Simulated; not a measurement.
# Simulated STM of V monolayer on Au(111), started antiferromagnetic, part 2 of 4

Aim: Tersoff-Hamann images and vacuum spectra of V monolayer on Au(111), started antiferromagnetic.

Plane-wave DFT, PBE, built-in PAW (the session's first sound run).

So far, work function, upper face (eV): step 2 (relaxation) 4.77.

## 3. Band densities for the images

This step: plane-wave DFT, PBE, built-in PAW; Tersoff-Hamann images.

In the Tersoff-Hamann model the current follows the density of the states between the Fermi level and the bias, at the tip's place. That density is a faint tail, so the mesh is dense, empty bands are added and converged tightly, and narrow windows give the spectrum.

File input.yaml:

```yaml
crystal:
  lattice:
    - [5.7699913345, 0.0, 0.0]
    - [1.4424978336, 2.4984795376, 0.0]
    - [0.0, 0.0, 26.4223563932]
  atoms:
    - { symbol: Au, position: [0.33333333, 0.66666667, 0.3216972731] }
    - { symbol: Au, position: [0.83333333, 0.66666667, 0.3216972731] }
    - { symbol: Au, position: [0.0, 0.0, 0.4108486365] }
    - { symbol: Au, position: [0.5, 0.0, 0.4108486365] }
    - { symbol: Au, position: [0.1656092351, 0.3355664733, 0.5044729392] }
    - { symbol: Au, position: [0.6656092352, 0.3355664731, 0.5044729393] }
    - { symbol: Au, position: [0.3303115901, 0.6730096638, 0.5992103276] }
    - { symbol: Au, position: [0.8303115906, 0.6730096631, 0.599210328] }
    - { symbol: V, position: [-0.0016885422, 0.0049787761, 0.6828728584], spin: 3.0 }
    - { symbol: V, position: [0.4983114535, 0.0049787804, 0.6828728582], spin: -3.0 }
magnetization:
  spin_polarized: true
kpoints:
  mp_grid: { grid: [12, 24, 1] }
hamiltonian:
  xc: pbe
scf:
  occupations: { method: fermi_dirac, width: 0.05 }
  convergence: { dr2_threshold: 1.0e-09 }
  n_extra_bands: 22
efield:
  axis: 3
  dipole_correction: true
  ramp_position: 0.97
  ramp_width: 0.06
output:
  band_densities:
    - { e_range: [-0.1, 0] }
    - { e_range: [-0.5, 0] }
    - { e_range: [-1.0, 0] }
    - { e_range: [0, 0.1] }
    - { e_range: [0, 0.5] }
    - { e_range: [0, 1.0] }
    - { e_range: [-2.0, -1.8] }
    - { e_range: [-1.8, -1.6] }
    - { e_range: [-1.6, -1.4] }
    - { e_range: [-1.4, -1.2] }
    - { e_range: [-1.2, -1.0] }
    - { e_range: [-1.0, -0.8] }
    - { e_range: [-0.8, -0.6] }
    - { e_range: [-0.6, -0.4] }
    - { e_range: [-0.4, -0.2] }
    - { e_range: [-0.2, 0.0] }
    - { e_range: [0.0, 0.2] }
    - { e_range: [0.2, 0.4] }
    - { e_range: [0.4, 0.6] }
    - { e_range: [0.6, 0.8] }
    - { e_range: [0.8, 1.0] }
    - { e_range: [1.0, 1.2] }
    - { e_range: [1.2, 1.4] }
    - { e_range: [1.4, 1.6] }
    - { e_range: [1.6, 1.8] }
    - { e_range: [1.8, 2.0] }
  band_residual_tolerance: 0.0001
  dos: { projected: true, e_range: [-5, 4] }
  write_potential: true
  write_density: true
  volumetric_format: npy
```

Command:

```console
$ dft run input.yaml --threads 8 --pin off --max-ram 12288MiB --backend cpu --events-out ev --progress --plain --runs-dir out
```

Numbers of over 12 decimals in the logs are rounded to 6 here.

Log:

```text
[...]
Crystal: 10 atoms, lattice volume = 380.910 Å³
Basis set: ecut = 420 eV, 7461 PW (Γ)
Bands: 111, of which v1, the nominal top of the filled ones, is band 89 counted from 1 (88 counted from 0)
Symmetry: 1 space group operations
k-points: 146 of 288 (time reversal used)
[...]
Starting moments: Σ|m| = 6 μB on 2 of 10 sites
[...]
SCF iter   1: F=—  HF=-111020.913024 eV  |F-HF|=—  |Δ(HF+E_count)|=         —  Δρ=4.19e-2 (↑4.19e-2 ↓4.19e-2)  dr2=1.08e2  dr2_m=2.91e0  M=0.000 μB ∫|m|=3.339 μB  β_m=0.30  ethr=3.10e-3  p=-0.000 e·Å  D=-3.25e-7 V/Å  ΔV_dip=0.00 eV  dr2_dipole=4.12e1  V_vac-E_F(+/−)=4.93/4.93 eV  ⟨swp⟩=6.4  Hψ=126542  notcnv=0  defer=1078
[...]
SCF iter  17: F=-111015.946964 eV  HF=-111015.946964 eV  |F-HF|=5.53e-10  |Δ(HF+E_count)|=  2.04e-10  Δρ=1.78e-7 (↑1.75e-7 ↓1.78e-7)  dr2=5.71e-10  dr2_m=6.43e-11  M=0.000 μB ∫|m|=4.911 μB  ethr=1.00e-12  p=0.025 e·Å  D=1.18e-2 V/Å  ΔV_dip=-0.31 eV  dr2_dipole=1.15e-10  V_vac-E_F(+/−)=4.83/5.14 eV  ⟨swp⟩=17.5  Hψ=156456  notcnv=0
SCF 1 converged in 17 iterations: F = -111015.946964 eV  dr2 = 5.71e-10
[...]
SCF iter   1: F=—  HF=-111015.946964 eV  |F-HF|=—  |Δ(HF+E_count)|=         —  Δρ=1.77e-7 (↑1.75e-7 ↓1.77e-7)  dr2=5.68e-10  dr2_m=6.45e-11  M=0.000 μB ∫|m|=4.911 μB  ethr=1.00e-12  p=0.025 e·Å  D=1.18e-2 V/Å  ΔV_dip=-0.31 eV  dr2_dipole=1.13e-10  V_vac-E_F(+/−)=4.83/5.14 eV  ⟨swp⟩=1.0  Hψ=123290  notcnv=0
efield: sawtooth ramp at fractional position 0.9700 (kept from the solve that this one continues, or follows in the run), width 0.0600; the density the first Hamiltonian is built on has a dipole p = 0.025 e·Å; the dipole correction subtracts the counter field D = 1.18e-2 V/Å, which shifts the + side's vacuum level by -0.31 eV against the − side's; the planar-averaged density in the ramp window peaks in size at 7.0e-6 e/Å³
[...]
SCF iter   2: F=—  HF=-111015.946964 eV  |F-HF|=—  |Δ(HF+E_count)|=   5.70e-8  Δρ=4.59e-6 (↑4.54e-6 ↓4.59e-6)  dr2=4.16e-6  dr2_m=2.27e-8  M=-0.000 μB ∫|m|=4.911 μB  β_m=0.30  ethr=1.00e-12  p=0.025 e·Å  D=1.18e-2 V/Å  ΔV_dip=-0.31 eV  dr2_dipole=2.39e-6  V_vac-E_F(+/−)=4.83/5.14 eV  ⟨swp⟩=5.0  Hψ=73231  notcnv=0
[...]
SCF iter   7: F=-111015.946964 eV  HF=-111015.946964 eV  |F-HF|=2.33e-10  |Δ(HF+E_count)|=  4.37e-10  Δρ=1.14e-7 (↑1.14e-7 ↓1.13e-7)  dr2=2.30e-10  dr2_m=2.12e-11  M=-0.000 μB ∫|m|=4.911 μB  ethr=1.00e-12  p=0.025 e·Å  D=1.18e-2 V/Å  ΔV_dip=-0.31 eV  dr2_dipole=1.08e-11  V_vac-E_F(+/−)=4.83/5.14 eV  ⟨swp⟩=1.9  Hψ=83814  notcnv=0
SCF 2 converged in 7 iterations: F = -111015.946964 eV  dr2 = 2.30e-10
[...]
WARN: the run takes no state from an SCF towards the filling of the open d shells in which the orbitals that avoid the neighbouring atoms hold both spins ahead of the others, with the run's symmetry operations kept: the memory left no room for the minimisation of its SCF, so that no field was tried
solved again in the potential of the output density, not every published eigenvalue holds within its bar: in spin ↑, 2003 eigenvalues moved, the lowest at band 8; the one that moved furthest (k=12, band 38), published at -30.941 eV, moved by -0.00020 eV, against a bar of 0.00013 eV; in spin ↓, 2003 eigenvalues moved, the lowest at band 8; the one that moved furthest (k=12, band 38), published at -30.941 eV, moved by  [...]
[...]
SCF converged after 17 iterations
Magnetization: 0.0000 μB (89.0000 up, 89.0000 down)
Absolute magnetization: 4.9218 μB (∫|ρ↑−ρ↓|, with the PAW one-centre terms)
[...]
Per-site moments (μB) at R_I (Å): [(-0.00347215, 1.190061), (0.00347215, 1.190061), (-0.00408822, 1.190061), (0.00408822, 1.190061), (0.00566793, 1.190061), (-0.00566793, 1.190061), (-0.00717839, 1.140086), (0.0071784, 1.140086), (2.033942, 1.140086), (-2.033942, 1.140086)]
Free energy (F): -111015.946964 eV
[...]
Internal energy: -111015.889301 eV  (E = F + TS)
E sigma→0 (E₀):  -111015.918133 eV
Entropy (-TS):   -0.057663 eV (-5.766 meV/atom)
Fermi energy:    5.827308 eV
Dipole field:    D = 0.011837 V/Å  (p = 0.024917 e·Å, saw-weighted, corrected)
Work function:   Φ+ = 4.8317 eV   Φ− = 5.1444 eV
[...]
--- Band table (eV; the first three rows and the last of 292) ---
  k-point 0 ↑: bands = [... 85 lower, 4.5149, 4.8947, 5.3216, 5.7183, 5.8915, 6.0849, 6.3716, 6.5073, ... 18 higher]
  k-point 1 ↑: bands = [... 85 lower, 4.5770, 4.9469, 5.3799, 5.7667, 5.9092, 6.0643, 6.2651, 6.5368, ... 18 higher]
  k-point 2 ↑: bands = [... 85 lower, 4.7186, 5.0177, 5.4809, 5.7686, 5.9774, 6.0550, 6.1933, 6.5735, ... 18 higher]
  k-point 145 ↓: bands = [... 85 lower, 5.7738, 5.8690, 5.9107, 6.0694, 6.3125, 6.5193, 6.8555, 7.5510, ... 18 higher]
--- Band densities, each state counted as filled ---
  window                                       electrons  max residual (eV)  cut levels
  e_range: [-0.1, 0]                 0.364583 + 0.364583             2.2e-6           0
  e_range: [-0.5, 0]                 2.003472 + 2.003472             2.6e-6           0
  e_range: [-1, 0]                   3.791667 + 3.791667             2.6e-6           0
  e_range: [0, 0.1]                  0.329861 + 0.329861             3.5e-6           0
  e_range: [0, 0.5]                  1.649306 + 1.649306             9.8e-6           0
  e_range: [0, 1]                    3.298611 + 3.298611             3.2e-5           0
  e_range: [-2, -1.8]                1.295139 + 1.295139             1.6e-6           0
  e_range: [-1.8, -1.6]              0.840278 + 0.840278             1.6e-6           0
  e_range: [-1.6, -1.4]              0.569444 + 0.569444             1.3e-6           0
  e_range: [-1.4, -1.2]              0.711806 + 0.711806             1.2e-6           0
  e_range: [-1.2, -1]                0.722222 + 0.722222             1.3e-6           0
  e_range: [-1, -0.8]                0.590278 + 0.590278             9.7e-7           0
  e_range: [-0.8, -0.6]              0.875000 + 0.875000             9.6e-7           0
  e_range: [-0.6, -0.4]              0.628472 + 0.628472             1.4e-6           0
  e_range: [-0.4, -0.2]              0.732639 + 0.732639             2.6e-6           0
  e_range: [-0.2, 0]                 0.965278 + 0.965278             2.5e-6           0
  e_range: [0, 0.2]                  0.524306 + 0.524306             9.8e-6           0
  e_range: [0.2, 0.4]                0.829861 + 0.829861             8.4e-6           0
  e_range: [0.4, 0.6]                0.527778 + 0.527778             3.2e-5           0
  e_range: [0.6, 0.8]                0.743056 + 0.743056             2.9e-5           0
  e_range: [0.8, 1]                  0.673611 + 0.673611             3.1e-5           0
  e_range: [1, 1.2]                  0.493056 + 0.493056             3.1e-5           0
  e_range: [1.2, 1.4]                0.531250 + 0.531250             2.6e-5           0
  e_range: [1.4, 1.6]                0.569444 + 0.569444             1.4e-5           0
  e_range: [1.6, 1.8]                0.715278 + 0.715278             1.3e-5           0
  e_range: [1.8, 2]                  0.805556 + 0.805556             1.3e-5           0
```

It took 11 min on 8 threads of Arm Neoverse V2, shared host; peak memory 11 GiB; 85 min of CPU time.

The column dr2 measures how far the density is from self-consistency, as an energy; F and HF (Harris–Foulkes) agree once it is small.

Numbers from this step:

```yaml
energy_at_zero_smearing: -111015.9181 eV
work_function_upper_face: 4.832 eV
work_function_lower_face: 5.144 eV
dipole_along_the_normal: 0.02492 e·Å
decay_constant_at_minus_0p1_v: 1.172 Å⁻¹
decay_constant_at_minus_0p5_v: 1.144 Å⁻¹
decay_constant_at_minus_1_v: 1.160 Å⁻¹
decay_constant_at_plus_0p1_v: 1.088 Å⁻¹
decay_constant_at_plus_0p5_v: 1.125 Å⁻¹
decay_constant_at_plus_1_v: 1.098 Å⁻¹
step_between_the_vacuum_levels: -0.3128 eV
```

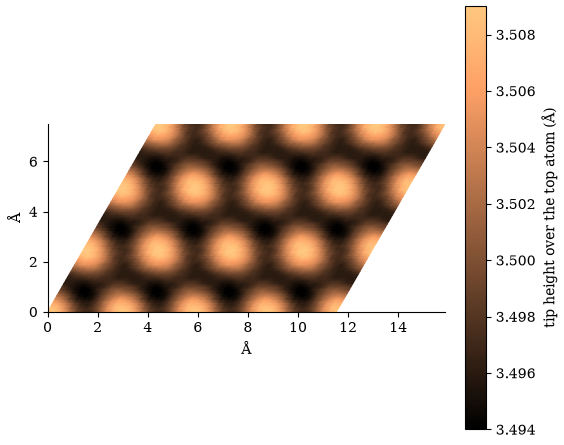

Tip height over the top atom over a1 and a2. Constant current at the density 3.171e-05 e/Å^3, sample bias +0.1 V. The cell is repeated, with its origin at the lower left corner.

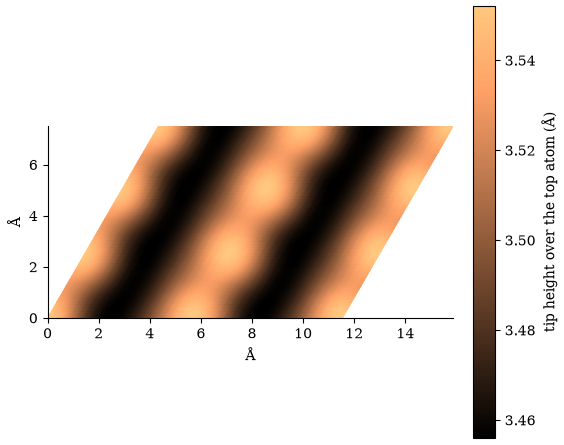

Tip height over the top atom over a1 and a2. Constant current at the density 3.171e-05 e/Å^3, sample bias +0.1 V, tip polarisation 0.4 along the up spin. The cell is repeated, with its origin at the lower left corner.

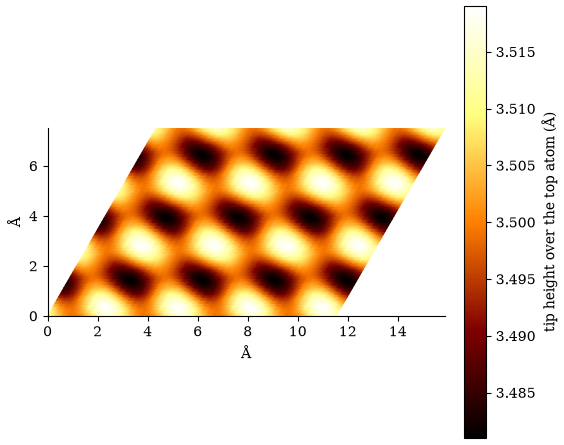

Tip height over the top atom over a1 and a2. Constant current at the density 1.193e-04 e/Å^3, sample bias +0.5 V. The cell is repeated, with its origin at the lower left corner.

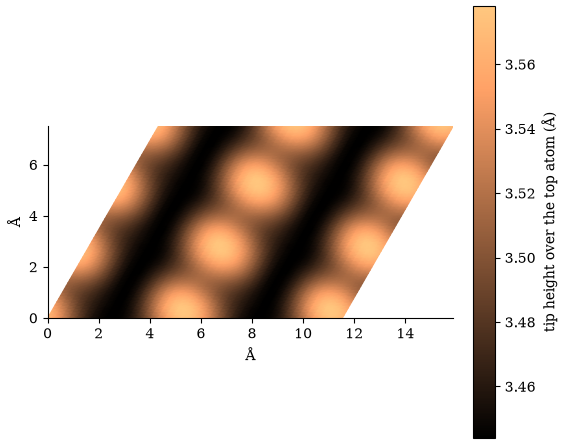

Tip height over the top atom over a1 and a2. Constant current at the density 1.193e-04 e/Å^3, sample bias +0.5 V, tip polarisation 0.4 along the up spin. The cell is repeated, with its origin at the lower left corner.

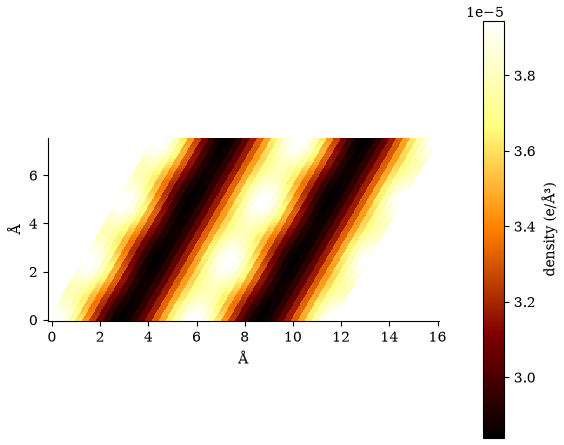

Density over a1 and a2. Constant height 3.5 Å over the top atom, sample bias -0.1 V, tip polarisation 0.4 along the up spin. The cell is repeated, with its origin at the lower left corner.

Local density of states 4 A over the top atom against energy, zero at the Fermi level; values in e/(Å³ eV):

| energy (eV) | mean over the cell | over the first top atom | over the second top atom | over V (atom 9) | over Au (atom 7) |
| --- | --- | --- | --- | --- | --- |
| -1.90 | 7.1e-6 | 6.8e-6 | 6.8e-6 | 6.8e-6 | 7.1e-6 |
| -1.70 | 1.1e-5 | 1.1e-5 | 1.1e-5 | 1.1e-5 | 1.1e-5 |
| -1.50 | 1.7e-5 | 1.6e-5 | 1.6e-5 | 1.6e-5 | 1.7e-5 |
| -1.30 | 2.4e-5 | 2.2e-5 | 2.2e-5 | 2.2e-5 | 2.4e-5 |
| -1.10 | 3.1e-5 | 2.7e-5 | 2.7e-5 | 2.7e-5 | 3.2e-5 |
| -0.90 | 2.0e-5 | 1.7e-5 | 1.7e-5 | 1.7e-5 | 2.2e-5 |
| -0.70 | 3.0e-5 | 2.6e-5 | 2.6e-5 | 2.6e-5 | 3.2e-5 |
| -0.50 | 5.1e-5 | 4.8e-5 | 4.8e-5 | 4.8e-5 | 5.2e-5 |
| -0.30 | 1.7e-4 | 1.7e-4 | 1.7e-4 | 1.7e-4 | 1.7e-4 |
| -0.10 | 3.6e-4 | 3.7e-4 | 3.7e-4 | 3.7e-4 | 3.6e-4 |
| -0.05 | 1.1e-4 | 1.0e-4 | 1.0e-4 | 1.0e-4 | 1.1e-4 |
| 0.05 | 1.1e-4 | 1.1e-4 | 1.1e-4 | 1.1e-4 | 1.1e-4 |
| 0.10 | 9.0e-5 | 9.0e-5 | 9.0e-5 | 9.0e-5 | 8.9e-5 |
| 0.30 | 7.3e-5 | 7.4e-5 | 7.4e-5 | 7.4e-5 | 7.1e-5 |
| 0.50 | 6.2e-5 | 6.4e-5 | 6.4e-5 | 6.4e-5 | 6.1e-5 |
| 0.70 | 9.8e-5 | 9.9e-5 | 9.9e-5 | 9.9e-5 | 9.8e-5 |
| 0.90 | 1.1e-4 | 1.1e-4 | 1.1e-4 | 1.1e-4 | 1.1e-4 |
| 1.10 | 9.2e-5 | 9.2e-5 | 9.2e-5 | 9.2e-5 | 9.2e-5 |
| 1.30 | 1.1e-4 | 1.1e-4 | 1.1e-4 | 1.1e-4 | 1.1e-4 |
| 1.50 | 1.1e-4 | 1.1e-4 | 1.1e-4 | 1.1e-4 | 1.1e-4 |
| 1.70 | 8.4e-5 | 8.7e-5 | 8.7e-5 | 8.7e-5 | 8.2e-5 |
| 1.90 | 1.8e-4 | 1.9e-4 | 1.9e-4 | 1.9e-4 | 1.8e-4 |

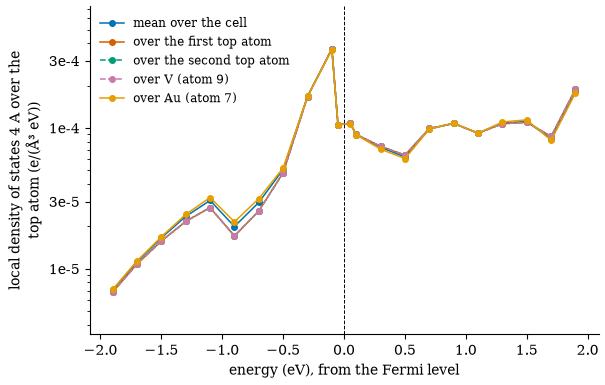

Local density of states 4 A over the top atom, plotted against energy.

Table of spin polarisation of the vacuum states at 4 A by energy, zero at the Fermi level:

| energy (eV) | mean over the cell | over the first top atom | over the second top atom | over V (atom 9) | over Au (atom 7) |
| --- | --- | --- | --- | --- | --- |
| -1.90 | -4.4e-8 | 0.262 | -0.262 | 0.262 | -0.0944 |
| -1.70 | -3.2e-8 | 0.120 | -0.120 | 0.120 | -0.0626 |
| -1.50 | -5.4e-8 | 0.0396 | -0.0396 | 0.0396 | -0.00967 |
| -1.30 | -2.8e-8 | -0.168 | 0.168 | -0.168 | 0.0561 |
| -1.10 | -2.2e-8 | -0.499 | 0.499 | -0.499 | 0.124 |
| -0.90 | -6.0e-8 | -0.115 | 0.115 | -0.115 | -0.206 |
| -0.70 | -3.5e-8 | 0.0846 | -0.0846 | 0.0846 | -0.0593 |
| -0.50 | -3.3e-8 | 0.257 | -0.257 | 0.257 | -0.135 |
| -0.30 | -5.0e-8 | 0.329 | -0.329 | 0.329 | -0.0617 |
| -0.10 | -7.9e-9 | 0.425 | -0.425 | 0.425 | -0.161 |
| -0.05 | -4.3e-9 | 0.364 | -0.364 | 0.364 | -0.114 |
| 0.05 | 1.4e-8 | 0.198 | -0.198 | 0.198 | -0.117 |
| 0.10 | 4.0e-8 | 0.186 | -0.186 | 0.186 | -0.103 |
| 0.30 | -2.2e-8 | 0.333 | -0.333 | 0.333 | -0.254 |
| 0.50 | -2.3e-7 | 0.340 | -0.340 | 0.340 | -0.0868 |
| 0.70 | 2.4e-7 | 0.199 | -0.199 | 0.199 | -0.0287 |
| 0.90 | 5.6e-8 | 0.242 | -0.242 | 0.242 | -0.0579 |
| 1.10 | -1.2e-7 | 0.113 | -0.113 | 0.113 | 0.0913 |
| 1.30 | 2.3e-7 | -0.0243 | 0.0243 | -0.0243 | 0.204 |
| 1.50 | -3.5e-8 | -0.154 | 0.154 | -0.154 | 0.275 |
| 1.70 | 7.8e-8 | -0.552 | 0.552 | -0.552 | 0.361 |
| 1.90 | 3.2e-8 | -0.701 | 0.701 | -0.701 | 0.307 |

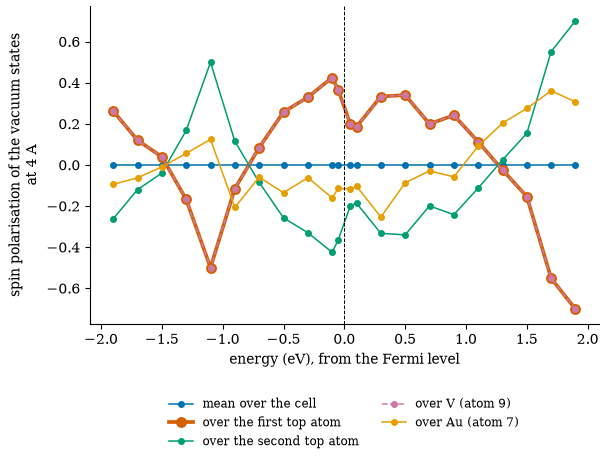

Spin polarisation of the vacuum states at 4 A against energy.

States from -1 to 0 eV. Planar mean of the window's density against height over the top atom:

| height over the top atom (Å) | planar mean of the window's density (e/Å³) |
| --- | --- |
| 1.50 | 0.0273 |
| 1.75 | 0.0174 |
| 2.00 | 0.0106 |
| 2.25 | 0.00633 |
| 2.50 | 0.00371 |
| 2.75 | 0.00215 |
| 3.00 | 0.00123 |
| 3.25 | 7.0e-4 |
| 3.50 | 4.0e-4 |
| 3.75 | 2.2e-4 |
| 4.00 | 1.3e-4 |
| 4.25 | 7.0e-5 |
| 4.50 | 3.9e-5 |
| 4.75 | 2.2e-5 |
| 5.00 | 1.2e-5 |
| 5.25 | 6.5e-6 |
| 5.50 | 3.6e-6 |
| 5.75 | 2.0e-6 |
| 6.00 | 1.1e-6 |
| 6.25 | 5.8e-7 |
| 6.50 | 3.2e-7 |
| 6.75 | 1.7e-7 |

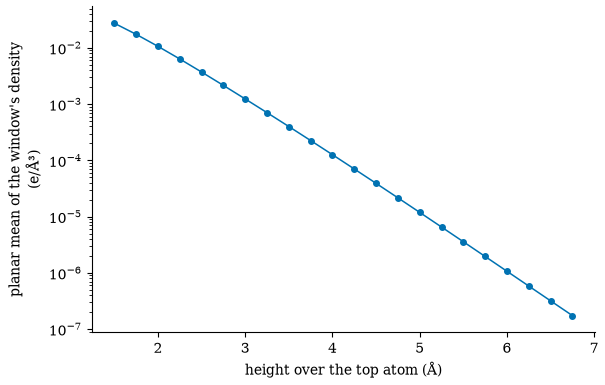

Planar mean of the window's density, plotted against height over the top atom.

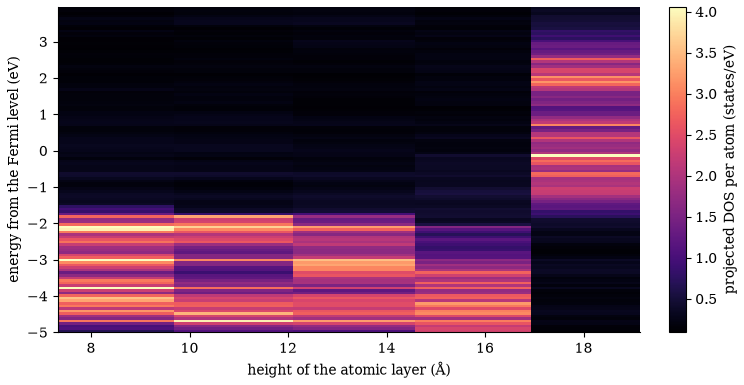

Projected DOS per atom over height of the atomic layer and energy from the Fermi level. Layers: Au2 Au2 Au2 Au2 V2 from below.

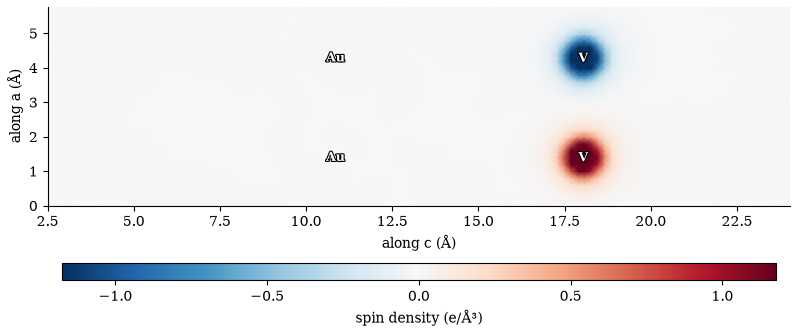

Spin density in the ca plane at fractional y = 0.000, with atoms of Au and V within 0.2 Å of it. The map starts off the cell's origin, so that atoms lie inside it. The far vacuum is left out of the map.

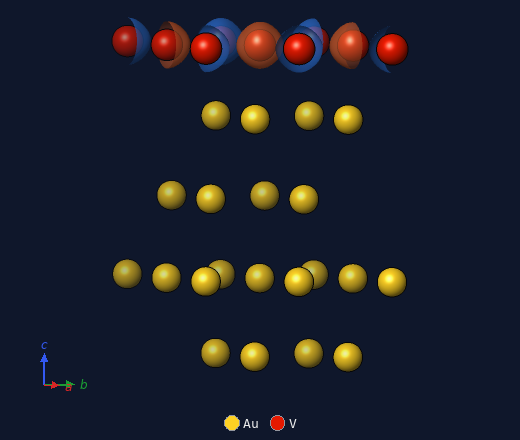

Surfaces of spin density = ±0.36 e/Å³, which hold about 50 % of the integral of its size. The two colours are the two signs. 1×2×1 cells are drawn.

(Continued in part 3 of 4.)

[Logs are printed without paths, hosts, clocks, repeated set-up lines and the standing remarks that a program may print on its own settings, such as how far it seeks lower states.]

[Hosts, paths, dates, database ids (printed as entryN), source tags and the programs' standing remarks are cut or masked in the printed files.]
